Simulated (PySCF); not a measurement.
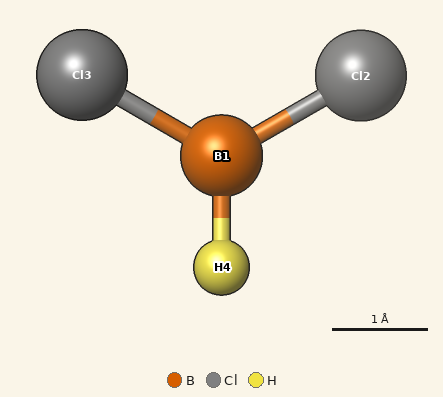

**Figure 1.** The structure as given in the input (ball-and-stick view, seen on its broad side; atoms are numbered from 1 in the order of the input).

# Run report: BHCl$_{2}$, single-point calculation

- system: BHCl$_{2}$, SMILES [H]B(Cl)Cl
- method: SVWN-RPA/cc-pVDZ-DK, RKS, sfX2C (PySCF 2.14.0)

The geometry comes from this level: GFN2-xTB.

Input file (input.py):
```python
from pyscf import gto, dft

mol = gto.M(
    atom='''
B     -0.067270    -0.112350     0.001160
Cl     1.633390    -0.145760     0.012580
Cl    -0.893540     1.375320    -0.017490
H     -0.672580    -1.117210     0.003750
''',
    spin=0,
    basis='cc-pvdz-dk',
    charge=0,
    verbose=3,
    max_memory=1860,
)

calc0 = dft.RKS(mol, xc='lda,vwn_rpa')
calc0 = calc0.sfx2c1e()
calc0.kernel()

e_final = calc0.e_tot
print('E(%s) = %.9f' % ('SVWN-RPA', e_final))
```

Launch command:
```bash
OMP_NUM_THREADS=1 python input.py
```

The program's output:
```
converged SCF energy = -946.279807955025
E(SVWN-RPA) = -946.279807955
```

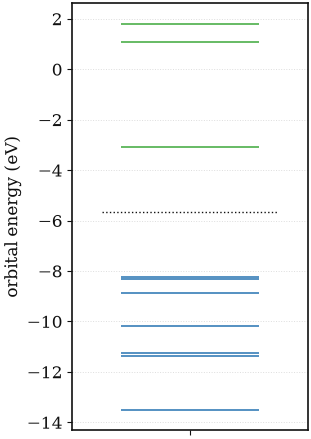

**Figure 2.** Orbital energies near the frontier; the dotted line parts filled from empty levels, and levels within 0.02 eV of each other stand side by side. Highest filled −8.22 eV, lowest empty −3.06 eV, 5.16 eV apart.

Summary:

- outcome: converged
- total energy: −946.279808 hartree
- basis functions: 55
- HOMO: −8.22 eV
- LUMO: −3.06 eV
- dipole moment: 0.22 D
- hardware: 1 thread of Arm Neoverse V2, 24 GiB of memory available, shared host
- wall time: 1.8 s
- peak memory: 0.17 GiB
